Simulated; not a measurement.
# SnBiO4: what a guessed cell relaxes into

Aim: relax a trial structure of SnBiO4 and see where it ends.

Computed with an electronic-structure code (DFT PBE, scalar-relativistic, plane waves, PAW, unless a step's input says otherwise).

## 1. The structure to begin with

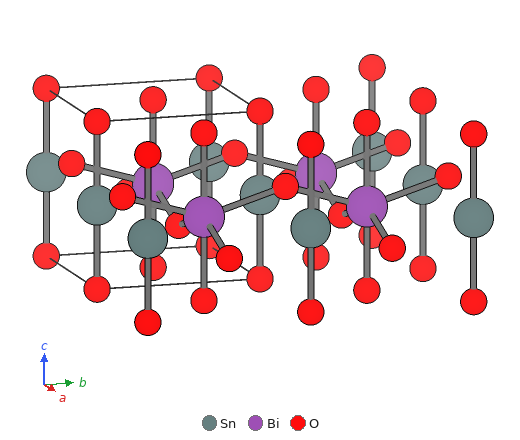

The starting structure, seen slightly off an axis (tin teal, bismuth purple, oxygen red). 2×2×1 cells are drawn. Atoms on the faces are drawn again on the opposite ones.

As a file:

```cif
data_structure
_symmetry_space_group_name_H-M 'P 1'
_symmetry_Int_Tables_number 1
_cell_length_a 4.8914
_cell_length_b 4.8914
_cell_length_c 4.9061
_cell_angle_alpha 90.000
_cell_angle_beta 90.000
_cell_angle_gamma 90.000
_cell_volume 117.38
loop_
_atom_site_label
_atom_site_type_symbol
_atom_site_fract_x
_atom_site_fract_y
_atom_site_fract_z
_atom_site_occupancy
Sn1 Sn 0.00000 0.00000 0.50000 1
Bi1 Bi 0.50000 0.50000 0.50000 1
O1 O 0.00000 0.50000 0.34981 1
O2 O 0.50000 0.00000 0.65019 1
O3 O 0.50000 0.50000 0.00000 1
O4 O 0.00000 0.00000 0.00000 1
```

The cell is invented: random cell by space group and Wyckoff sites (P-4m2, No. 115). Lengths come from tabulated atomic sizes and are only a guess.

## 2. The guess as it stands, on a coarse mesh

input.yaml reads:

```yaml
crystal:
  lattice:
    - [4.8914172, 0.0, 0.0]
    - [0.0, 4.8914172, 0.0]
    - [0.0, 0.0, 4.90607493]
  atoms:
    - { symbol: Sn, position: [0.0, 0.0, 0.5] }
    - { symbol: Bi, position: [0.5, 0.5, 0.5] }
    - { symbol: O, position: [0.0, 0.5, 0.34980749] }
    - { symbol: O, position: [0.5, 0.0, 0.65019251] }
    - { symbol: O, position: [0.5, 0.5, 0.0] }
    - { symbol: O, position: [0.0, 0.0, 0.0] }
basis:
  ecutwfc: 420
kpoints:
  mp_grid: { grid: [4, 4, 4] }
hamiltonian:
  xc: pbe
scf:
  occupations: { method: gaussian, width: 0.1 }
  lower_state_search: "off"
output:
  forces: true
  stress: true
  eigenvalues: true
```

Launch:

```console
$ dft run input.yaml --threads 1 --pin off --max-ram 2560MiB --backend cpu --events-out ev --progress --plain --runs-dir out
```

Standard output, shortened:

```text
Warning: RAYON_NUM_THREADS=1 ignored (pool sized by the plan → 1); use --threads N
[...]
Pseudopotentials: kind: paw
Pseudopotential: Sn, paw, valence charge 14, recommended cutoff 420 eV (normal), Sn.paw
Pseudopotential: Bi, paw, valence charge 15, recommended cutoff 420 eV (normal), Bi.paw
Pseudopotential: O, paw, valence charge 6, recommended cutoff 420 eV (normal), O.paw
Functional definition: PBE
[...]
Crystal: 6 atoms, lattice volume = 117.383 Å³
Basis set: ecut = 420 eV, 2309 PW (Γ), exchange–correlation on 72×72×72 points (8 copies of the dense FFT grid, shifted against one another)
Bands: 33, of which v1, the nominal top of the filled ones, is band 27 counted from 1 (26 counted from 0)
Symmetry: 8 space group operations
[...]
SCF converged after 9 iterations
Free energy (F): -20680.738815 eV
[...]
E sigma→0 (E₀):  -20680.708551 eV
Entropy (-TS):   -0.060528 eV (-10.088 meV/atom)
Fermi energy:    4.402939 eV
[...]
--- Forces (eV/Å), atoms counted from 1 ---
  atom   1  Sn    -0.00000000     0.00000000     0.00000000
  atom   2  Bi    -0.00000000     0.00000000     0.00000000
  atom   3  O      0.00000000     0.00000000     1.96321311
  atom   4  O      0.00000000     0.00000000    -1.96321311
  atom   5  O      0.00000000     0.00000000     0.00000000
  atom   6  O      0.00000000     0.00000000     0.00000000
[...]
--- Stress (GPa, compression-positive) ---
       -8.151786       0.000000       0.000000
        0.000000      -8.151786       0.000000
        0.000000       0.000000     -28.681632
  P = ⅓ Tr σ = -14.9951 GPa (-149.951 kbar)
--- Band table (eV; the first three rows and the last of 18) ---
[...]
```

It took 7 s on 1 thread of Arm Neoverse V2, shared host; peak memory 0.35 GiB.

The probe gives pressure -15.0 GPa, largest force 1.96 eV/Å, gap on this mesh none (metal). A guess like this is first relaxed loosely on the coarse mesh.

[end of part 1 of 3]
